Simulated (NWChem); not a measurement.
## Single-point calculation, with input and output: CH$_{6}$Si

CH$_{6}$Si, computed with MP2/6-31G*, RHF (NWChem 7.3.0).

The geometry comes from this level: PBE0-D4/def2-TZVP.

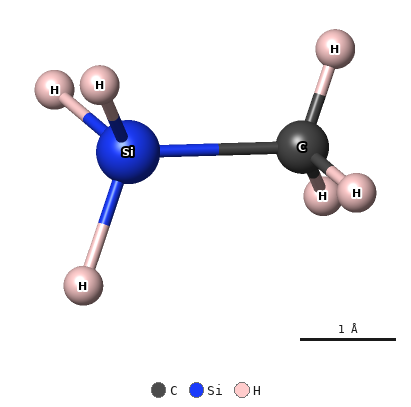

**Figure 1.** The structure as given in the input (ball-and-stick view, seen at a tilt). Bond lengths as drawn: C–H 1.09 Å, C–Si 1.87 Å and H–Si 1.49 Å.

## Input file
```
echo
start m1
memory 2200 mb

geometry units angstrom noautosym nocenter noautoz
   C    -0.181500    0.239740   -0.940300
   Si    0.162420   -0.214550    0.841500
   H    -1.240470    0.112510   -1.175580
   H     0.395470   -0.391420   -1.619800
   H     0.086600    1.280720   -1.133860
   H    -0.624960    0.646220    1.765390
   H     1.605560   -0.040010    1.159870
   H    -0.203110   -1.633210    1.102780
end

basis spherical bse
   * library 6-31G*
end

scf
   thresh 1e-08
   maxiter 80
   noprint "final vectors analysis"
end

mp2
   freeze core 6
   tight
end

task mp2 energy
```

Command:
```bash
nwchem m1.nw > m1.out
```

## Output
```
============================== echo of input deck ==============================
echo
start m1
memory 2200 mb

geometry units angstrom noautosym nocenter noautoz
   C    -0.181500    0.239740   -0.940300
   Si    0.162420   -0.214550    0.841500
   H    -1.240470    0.112510   -1.175580
   H     0.395470   -0.391420   -1.619800
   H     0.086600    1.280720   -1.133860
   H    -0.624960    0.646220    1.765390
   H     1.605560   -0.040010    1.159870
   H    -0.203110   -1.633210    1.102780
end

basis spherical bse
   * library 6-31G*
end

scf
   thresh 1e-08
   maxiter 80
   noprint "final vectors analysis"
end

mp2
   freeze core 6
   tight
end

task mp2 energy
================================================================================

             Northwest Computational Chemistry Package (NWChem) 7.3.0
             --------------------------------------------------------

           Job information
           ---------------

    nwchem branch   = 7.3.0
    use scalapack   = T
    input           = m1.nw
    prefix          = m1.
    data base       = ./m1.db
    status          = startup
    nproc           =        1

           Memory information
           ------------------

    heap     =     72089596 doubles =      550.0 Mbytes
    stack    =     72089601 doubles =      550.0 Mbytes
    global   =    144179200 doubles =     1100.0 Mbytes (distinct from heap & stack)
    total    =    288358397 doubles =     2200.0 Mbytes
    verify   = yes
    hardfail = no

           Directory information
           ---------------------

  0 permanent = .
  0 scratch   = .

                                NWChem Input Module
                                -------------------

 Scaling coordinates for geometry "geometry" by  1.889725989
 (inverse scale =  0.529177249)

                             Geometry "geometry" -> ""
                             -------------------------

 Output coordinates in angstroms (scale by  1.889725989 to convert to a.u.)

  No.       Tag          Charge          X              Y              Z
 ---- ---------------- ---------- -------------- -------------- --------------
    1 C                    6.0000    -0.18150000     0.23974000    -0.94030000
    2 Si                  14.0000     0.16242000    -0.21455000     0.84150000
    3 H                    1.0000    -1.24047000     0.11251000    -1.17558000
    4 H                    1.0000     0.39547000    -0.39142000    -1.61980000
    5 H                    1.0000     0.08660000     1.28072000    -1.13386000
    6 H                    1.0000    -0.62496000     0.64622000     1.76539000
    7 H                    1.0000     1.60556000    -0.04001000     1.15987000
    8 H                    1.0000    -0.20311000    -1.63321000     1.10278000

      Atomic Mass
      -----------

      C                 12.000000
      Si                27.976930
      H                  1.007825

 Effective nuclear repulsion energy (a.u.)      62.8486605365

            Nuclear Dipole moment (a.u.)
            ----------------------------
        X                 Y               Z
 ---------------- ---------------- ----------------
     2.2751733985    -3.0055146985    11.7881107168

            XYZ format geometry
            -------------------
     8
 geometry
 C                    -0.18150000     0.23974000    -0.94030000
 Si                    0.16242000    -0.21455000     0.84150000
 H                    -1.24047000     0.11251000    -1.17558000
 H                     0.39547000    -0.39142000    -1.61980000
 H                     0.08660000     1.28072000    -1.13386000
 H                    -0.62496000     0.64622000     1.76539000
 H                     1.60556000    -0.04001000     1.15987000
 H                    -0.20311000    -1.63321000     1.10278000

 ==============================================================================
                                internuclear distances
 ------------------------------------------------------------------------------
       center one      |      center two      | atomic units |  angstroms
 ------------------------------------------------------------------------------
    2 Si               |   1 C                |     3.53509  |     1.87069
    3 H                |   1 C                |     2.06401  |     1.09223
    4 H                |   1 C                |     2.06403  |     1.09224
    5 H                |   1 C                |     2.06403  |     1.09224
    6 H                |   2 Si               |     2.81212  |     1.48811
    7 H                |   2 Si               |     2.81212  |     1.48811
    8 H                |   2 Si               |     2.81212  |     1.48811
 ------------------------------------------------------------------------------
                         number of included internuclear distances:          7
 ==============================================================================

 ==============================================================================
                                 internuclear angles
 ------------------------------------------------------------------------------
        center 1       |       center 2       |       center 3       |  degrees
 ------------------------------------------------------------------------------
    2 Si               |   1 C                |   3 H                |   110.80
    2 Si               |   1 C                |   4 H                |   110.80
    2 Si               |   1 C                |   5 H                |   110.80
    3 H                |   1 C                |   4 H                |   108.11
    3 H                |   1 C                |   5 H                |   108.11
    4 H                |   1 C                |   5 H                |   108.11
    1 C                |   2 Si               |   6 H                |   110.71
    1 C                |   2 Si               |   7 H                |   110.71
    1 C                |   2 Si               |   8 H                |   110.71
    6 H                |   2 Si               |   7 H                |   108.21
    6 H                |   2 Si               |   8 H                |   108.21
    7 H                |   2 Si               |   8 H                |   108.21
 ------------------------------------------------------------------------------
                            number of included internuclear angles:         12
 ==============================================================================

 Summary of "ao basis" -> "" (spherical)
 ------------------------------------------------------------------------------
       Tag                 Description            Shells   Functions and Types
 ---------------- ------------------------------  ------  ---------------------
 *                           6-31G*                   on all atoms

                      Basis "ao basis" -> "ao basis" (spherical)
                      -----
  [basis functions not shown]

 Summary of "ao basis" -> "ao basis" (spherical)
 ------------------------------------------------------------------------------
       Tag                 Description            Shells   Functions and Types
 ---------------- ------------------------------  ------  ---------------------
 C                           6-31G*                  6       14   3s2p1d
 Si                          6-31G*                  8       18   4s3p1d
 H                           6-31G*                  2        2   2s

                                 NWChem SCF Module
                                 -----------------

  ao basis        = "ao basis"
  functions       =    44
  atoms           =     8
  closed shells   =    13
  open shells     =     0
  charge          =   0.00
  wavefunction    = RHF
  input vectors   = atomic
  output vectors  = ./m1.movecs
  use symmetry    = F
  symmetry adapt  = F

 Summary of "ao basis" -> "ao basis" (spherical)
 ------------------------------------------------------------------------------
       Tag                 Description            Shells   Functions and Types
 ---------------- ------------------------------  ------  ---------------------
 C                           6-31G*                  6       14   3s2p1d
 Si                          6-31G*                  8       18   4s3p1d
 H                           6-31G*                  2        2   2s

 Forming initial guess at       0.1s

      Superposition of Atomic Density Guess
      -------------------------------------

 Sum of atomic energies:        -329.46695687

      Non-variational initial energy
      ------------------------------

 Total energy =    -330.428011
 1-e energy   =    -578.308447
 2-e energy   =     185.031775
 HOMO         =      -0.395510
 LUMO         =       0.077987

 Starting SCF solution at       0.3s

 ----------------------------------------------
         Quadratically convergent ROHF

 Convergence threshold     :          1.000E-08
 Maximum no. of iterations :           80
 Final Fock-matrix accuracy:          1.000E-10
 ----------------------------------------------

              iter       energy          gnorm     gmax       time
             ----- ------------------- --------- --------- --------
                 1     -330.2454174291  4.87D-01  1.87D-01      0.5
                 2     -330.2684679430  1.36D-01  4.60D-02      0.8
                 3     -330.2707254991  5.22D-03  2.29D-03      1.5
                 4     -330.2707302954  1.79D-05  8.79D-06      2.7
                 5     -330.2707302954  2.70D-10  1.38D-10      4.7

       Final RHF  results
       ------------------

         Total SCF energy =   -330.270730295448
      One-electron energy =   -580.446158787944
      Two-electron energy =    187.326767956024
 Nuclear repulsion energy =     62.848660536473

        Time for solution =      4.4s

             Final eigenvalues
             -----------------

              1
    1  -68.7507
    2  -11.2071
    3   -6.1145
    4   -4.2200
    5   -4.2200
    6   -4.2194
    7   -0.9492
    8   -0.6976
    9   -0.5648
   10   -0.5648
   11   -0.4663
   12   -0.4663
   13   -0.4555
   14    0.1584
   15    0.1976
   16    0.1976
   17    0.2654
   18    0.2907
   19    0.2907
   20    0.3105
   21    0.4164
   22    0.4183
   23    0.4183

 center of mass
 --------------
 x =   0.09793771 y =  -0.12937732 z =   0.50743856

 moments of inertia (a.u.)
 ------------------
         160.163980578632           5.914040238267         -23.195958612518
           5.914040238267         156.829097566552          30.640070731833
         -23.195958612518          30.640070731833          44.465786598528

  Mulliken analysis of the total density
  --------------------------------------

    Atom       Charge   Shell Charges
 -----------   ------   -------------------------------------------------------
    1 C    6     6.80   2.00  0.64  2.07  0.74  1.32  0.03
    2 Si  14    13.31   2.00  2.00  5.98  0.91  1.81  0.20  0.23  0.20
    3 H    1     0.81   0.51  0.30
    4 H    1     0.81   0.51  0.30
    5 H    1     0.81   0.51  0.30
    6 H    1     1.15   0.50  0.65
    7 H    1     1.15   0.50  0.65
    8 H    1     1.15   0.50  0.65

       Multipole analysis of the density wrt the origin
       ------------------------------------------------

     L   x y z        total         open         nuclear
     -   - - -        -----         ----         -------
     0   0 0 0     -0.000000      0.000000     26.000000

     1   1 0 0     -0.053430      0.000000      2.275173
     1   0 1 0      0.070570      0.000000     -3.005515
     1   0 0 1     -0.276775      0.000000     11.788111

     2   2 0 0    -17.313888      0.000000     18.852686
     2   1 1 0      0.024840      0.000000     -3.816634
     2   1 0 1     -0.097468      0.000000     14.969584
     2   0 2 0    -17.327914      0.000000     21.004941
     2   0 1 1      0.128756      0.000000    -19.773789
     2   0 0 2    -17.800065      0.000000     93.519385

                   NWChem MP2 Semi-direct Energy/Gradient Module
                   ---------------------------------------------

  Basis functions       =     44
  Molecular orbitals    =     44
  Frozen core           =      6
  Frozen virtuals       =      0
  Active alpha occupied =      7
  Active beta occupied  =      7
  Active alpha virtual  =     31
  Active beta virtual   =     31
  Use MO symmetry       = F
  Use skeleton AO sym   = F

  AO/Fock/Back tols     =   1.0D-11  1.0D-11  1.0D-11

 GA uses MA = F    GA memory limited = T

 Available:
  local mem=  1.26D+08
 global mem=  1.44D+08
 local disk=  0.00D+00
   1 passes of   7:        3145728                       9482                    733057.
   1 passes of   7: M    126153905           G      144175328           F     123008177.

 Semi-direct pass number   1 of   1  for RHF alpha+beta  at        4.7s
 Done moints_semi at        5.5s
 Done maket at        5.5s
 Done multipass loop at        5.5s

          -------------------------------------------
          SCF energy                -330.270730295448
          Correlation energy          -0.211637802555
          Singlet pairs               -0.151237862916
          Triplet pairs               -0.060399939640
          Total MP2 energy          -330.482368098003
          -------------------------------------------

          ---------------------------------------------------
                    Spin Component Scaled (SCS) MP2
          Same spin pairs                     -0.040266626426
          Same spin scaling factor             0.333333333333
          Opposite spin pairs                 -0.171371176129
          Opposite spin scaling fact.          1.200000000000
          SCS-MP2 correlation energy          -0.219067620163
          Total SCS-MP2 energy              -330.489797915611
          ---------------------------------------------------

 -----------------------
 Task  times  cpu:        5.5s     wall:        5.5s
 Total times  cpu:        5.5s     wall:        5.5s
```

## Summary

- outcome: converged
- total energy: −330.482368 hartree
- SCF energy: −330.270730 hartree
- correlation energy: −0.211638 hartree
- basis functions: 44
- hardware: 1 thread of Intel Xeon @ 2.50GHz (Skylake/Cascade Lake), 64 GiB of memory available, shared host
- wall time: 6.3 s
- peak memory: 0.1 GiB
